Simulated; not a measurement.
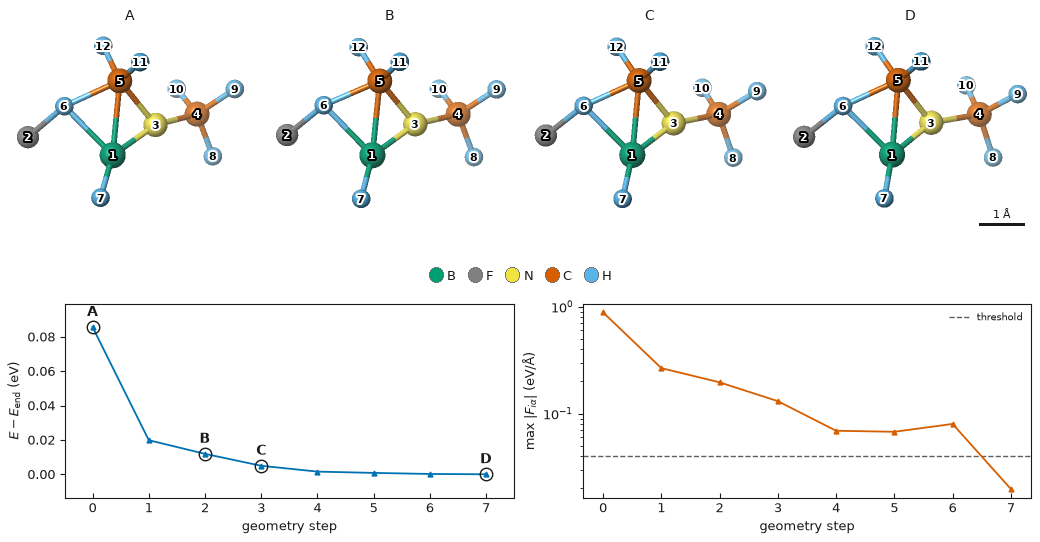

Frames of a constrained relaxation of C2H7BFN, marked on the history of the run. Style: ball-and-stick. Shown at a tilt.

The reaction that was planned forms F2–H6, B1–C5 and breaks B1–F2, C5–H6 (atoms numbered from 1 in input order).

These are results of an electronic-structure code, RKS PBE0-D4/def2-SVP, not measurements. Set-up: held fixed: the distance between atoms 2 (F) and 6 (H), the distance between atoms 1 (B) and 5 (C), the distance between atoms 1 (B) and 2 (F), the distance between atoms 5 (C) and 6 (H), counting from 1; force threshold 0.04 eV/Å; at most 150 steps.

Question: Describe the path.

Answer: The atom that moves furthest after the best rigid fit is H10 (0.24 Å). Largest moves by element: H 0.24 Å, F 0.19 Å, N 0.18 Å, B 0.08 Å, C 0.06 Å. Among the contacts that change: B1–H7 1.149 → 1.190 Å, B1–H6 1.552 → 1.565 Å, C4–H8 1.089 → 1.098 Å, N3–C5 1.462 → 1.453 Å. Among the angles between lasting bonds that change: H6–C5–H12 87.1° → 82.8°, C4–N3–C5 127.0° → 130.8°, H6–C5–H11 127.0° → 123.7°. The energy falls by 0.086 eV in 7 geometry steps. Largest force component left free by the constraints: 0.89 eV/Å at the start, 0.02 eV/Å at the end. From step 0 to 2: H12 moves most (0.11 Å), energy −0.074 eV. From step 2 to 3: H10 moves most (0.08 Å), energy −0.007 eV. From step 3 to 7: H atoms move most (0.11 Å), energy −0.005 eV.

Run time: a run of the PBE0-D4/def2-SVP calculation behind this (12 atoms in its input) took 13 s (wall time) on 4 threads of Arm Neoverse V2. The command was `dft run in.yaml --threads 4 --pin off --events-out ev --progress --plain --max-ram 9574MiB`. The host was shared, so the time is rough. The program was a development build.
